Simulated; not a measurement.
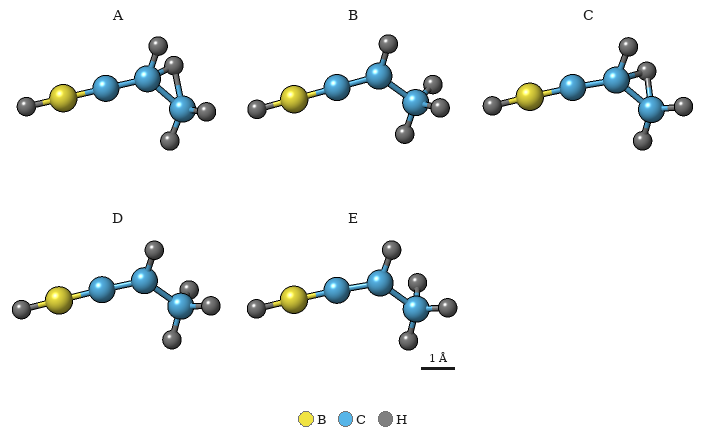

5 geometries from one relaxation of C3H5B, in shuffled order. Style: ball-and-stick. Shown at a tilt.



All numbers below come from RKS PBE-D4/def2-SVP. Settings: force threshold 0.03 eV/Å; at most 250 steps.

Q: Put them in the order of the run, from the start to the converged end.

A: A, C, E, D, B. They are steps 0, 2, 4, 6, 12, at +101.4 kcal/mol, +48.0 kcal/mol, +12.7 kcal/mol, +1.12 kcal/mol relative to the last. The atom that moves furthest after the best rigid fit is an H atom (1.13 Å). By element the largest moves are H 1.13 Å, C 0.22 Å, B 0.14 Å. Near-neighbour distances that change, for instance: C–H 1.060 → 2.150 Å, C–H 1.377 → 1.113 Å, C–C 1.321 → 1.341 Å, B–H 1.172 → 1.192 Å. Bonds break: C–H (1.06 → 2.15 Å). Among the angles between lasting bonds that change: C–C–H 43.2° → 110.0°, H–C–H 142.5° → 109.4°. Over 11 accepted moves (12 points after the start) the energy falls by 101.4 kcal/mol. The largest force component goes from 6.4 to 0.013 eV/Å. The line search rejected the trial step at point 11 of the run, counted from 0.

Cost: the run behind this (9 atoms in its input) took 6 s on 2 threads of AMD EPYC 9B45. The command was `dft run in.yaml --threads 2 --pin off --events-out ev --progress --plain --max-ram 4352MiB`. The host was shared with other jobs. The program was a development build.
